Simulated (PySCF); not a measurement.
```xyz
18

N    -1.7578    0.4455   -1.9006
C    -1.1651    0.6972   -0.8243
C    -1.6614    0.3475    0.5634
N    -2.7528   -0.6092    0.4790
C     0.1636    1.4105   -0.8794
C     1.2147    0.5792   -0.3252
C     2.0650   -0.1332    0.1466
Si    3.3769   -1.2179    0.8559
H    -2.6515   -0.0282   -1.7775
H    -0.8053    0.0042    1.1687
H    -2.0487    1.2639    1.0237
H    -3.1667   -0.7614    1.3912
H    -2.4073   -1.5017    0.1397
H     0.1017    2.3404   -0.3045
H     0.3880    1.6456   -1.9220
H     4.2014   -1.7342   -0.2381
H     2.7178   -2.3186    1.5675
H     4.1785   -0.4232    1.7908
```

Geometry: GFN2-xTB.

Theory: PBE0/pcSseg-1, SCF density, gas phase, non-relativistic (PySCF 2.14.0).

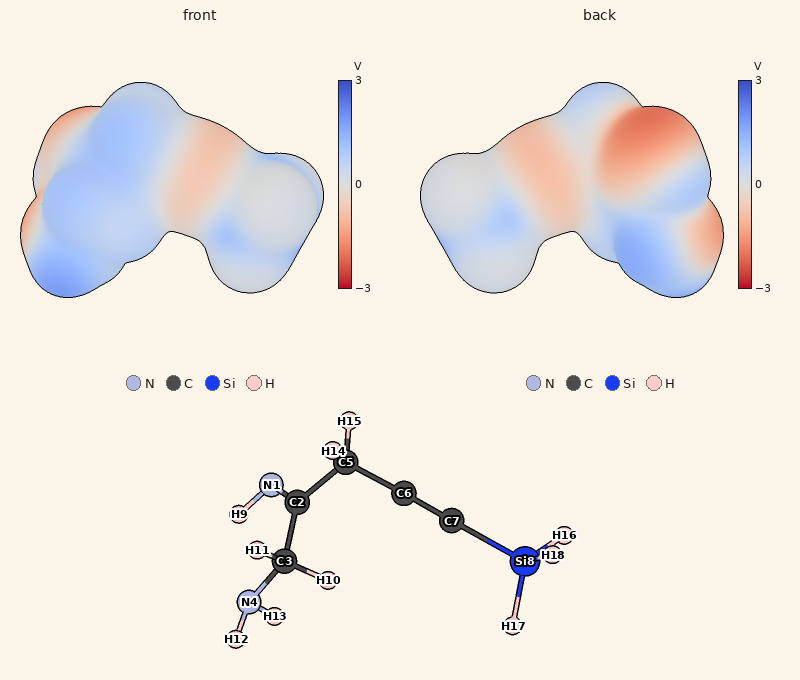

C5H10N2Si (SMILES [H]/N=C(\CN)CC#C[SiH3]). The electrostatic potential painted on the density surface at 0.002 e/bohr³, seen from the front and from behind; red is negative and blue positive. The bare structure is drawn below in the same view.

> Which sites attract a positive test charge, and which a negative one?

A positive charge is drawn to the negative regions and a negative charge to the positive ones. The most negative region (about −2.0 V) lies over N1, the most positive (about +1.6 V) over H12. N1 is a likely acceptor of a hydrogen bond.

> What dipole moment does the calculation give?

Its dipole moment is 2.84 D.

The PBE0/pcSseg-1 NMR shielding run behind this (18 atoms in its input) needed 36 s of wall time on one thread of Arm Neoverse V2, with a peak memory of 0.86 GiB. The host was shared with other jobs, which can slow a run.
